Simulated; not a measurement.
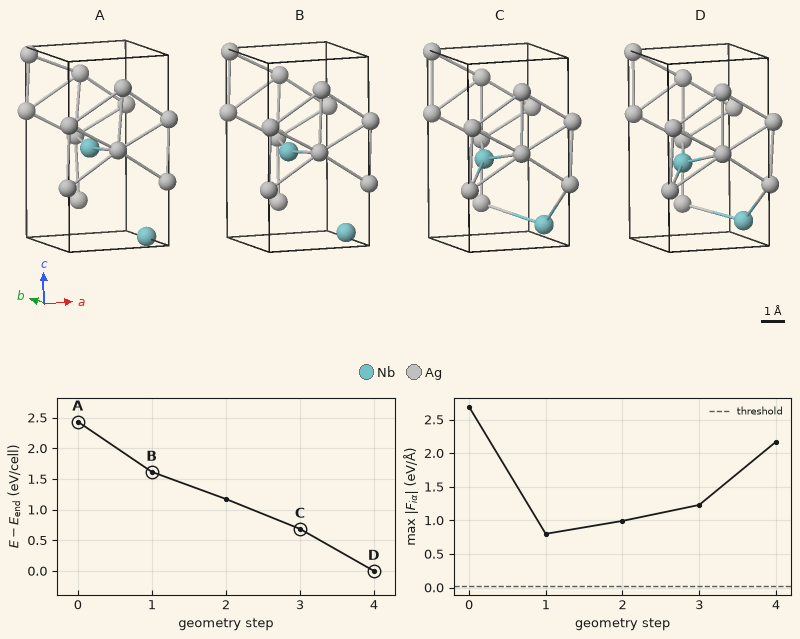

Frames of a relaxation of crystalline NbAg₃ (a generated structure, set up in P1) (coarse preliminary run), marked on the history of the run. Style: ball-and-stick. Shown: the cell of the calculation, slightly off an axis.

Level of theory: DFT PBE, scalar-relativistic, plane waves, PAW.

Input
```yaml
crystal:
  lattice:
    - [-4.7428897337, -0.0161208079, -0.1210535602]
    - [-0.1334717559, -0.0284848175, -5.1785730895]
    - [-0.0279220583, -8.3473345143, -0.0447468287]
  atoms:
    - { symbol: Nb, position: [0.4338278788, 0.5231034385, 0.4915089914], spin: 2.17 }
    - { symbol: Nb, position: [-0.0157518604, 0.4863727443, 1.0110284127], spin: 2.17 }
    - { symbol: Ag, position: [0.4954235425, 1.0052484415, 0.5170617693] }
    - { symbol: Ag, position: [0.0284924639, 0.9910141692, 0.9600265072] }
    - { symbol: Ag, position: [0.5416234116, -0.0057166632, 0.843298671] }
    - { symbol: Ag, position: [0.9931519474, 0.0158227665, 0.334815559] }
    - { symbol: Ag, position: [0.0021616164, 0.993100243, 0.6640925353] }
    - { symbol: Ag, position: [0.5210709999, 0.9910548602, 0.1781675541] }
basis:
  ecutwfc: 420
kpoints:
  mp_grid: { grid: [4, 4, 4] }
hamiltonian:
  xc: pbe
scf:
  occupations: { method: gaussian, width: 0.2 }
  lower_state_search: "off"
output:
  forces: true
  stress: true
  eigenvalues: true
  populations: true
magnetization:
  spin_polarized: true
relax:
  adjacent_minimum: "off"
  f_tol: 0.025
  max_steps: 60
  cell: { stress_tol: 0.25 }
```

Command:
```bash
dft run input.yaml --threads 1 --pin off --max-ram 2560MiB --backend cpu --events-out ev --progress --plain --runs-dir out
```

What happens along the run?

The run was cut off at its time limit before the relaxation converged, so the last structure is only a point on the way. Nb2 moves most relative to the cell: 0.76 Å along [−1 0 2]. Largest moves by element: Nb 0.76 Å, Ag 0.26 Å. Cell: a 4.744 → 4.790 Å (+1.0 %), b 5.180 → 4.992 Å (−3.6 %), c 8.348 → 8.243 Å (−1.3 %), α 89.4° → 89.6°, β 89.6° → 90.1°, γ 87.1° → 85.6°. Volume −4.1 %. Some distances before and after: Nb2–Ag6 3.619 → 2.939 Å, Nb1–Ag6 3.697 → 3.109 Å, Nb2–Ag8 3.614 → 3.093 Å, Nb1–Ag6 (another image) 3.466 → 2.982 Å. New near contacts form, among them: Nb2–Ag6 (3.62 → 2.94 Å). Bond angles that change, for instance: Ag3–Nb1–Ag3 164.1° → 131.0°, Ag4–Nb2–Ag4 159.3° → 135.0°, Ag4–Ag8–Ag4 105.0° → 117.5°. The space group stays P1 (No. 1). Over 4 geometry steps the energy falls by 2.435 eV per cell of the calculation. The largest force component goes from 2.7 to 2.2 eV/Å. Pressure: 1.80 GPa at the start and −2.77 GPa at the end. From step 0 to 1: Nb and Ag atoms move most (0.19 Å), volume −0.5 %, energy −0.819 eV per cell of the calculation. From step 1 to 3: Nb2 moves most (0.39 Å), volume −2.3 %, energy −0.929 eV per cell of the calculation. From step 3 to 4: Nb2 moves most (0.19 Å), volume −1.4 %, energy −0.686 eV per cell of the calculation.

| step | E − E(0), meV/atom | largest force component, eV/Å | pressure, GPa | volume, Å³/atom |
| --- | --- | --- | --- | --- |
| 0 | 0.00 | 2.6911 | 1.80 | 25.610 |
| 1 | -102.40 | 0.7993 | 0.07 | 25.492 |
| 2 | -157.64 | 0.9917 | -0.07 | 25.202 |
| 3 | -218.55 | 1.2291 | -0.34 | 24.899 |
| 4 | -304.36 | 2.1684 | -2.77 | 24.561 |

Time and hardware: the PBE cell relaxation behind this (8 atoms in its input) was stopped at its time limit after 9.3 min of wall time on one thread of Intel Xeon 6975P-C (Granite Rapids), with a peak memory of 1 GiB. The host was shared with other jobs. The program was a development build.
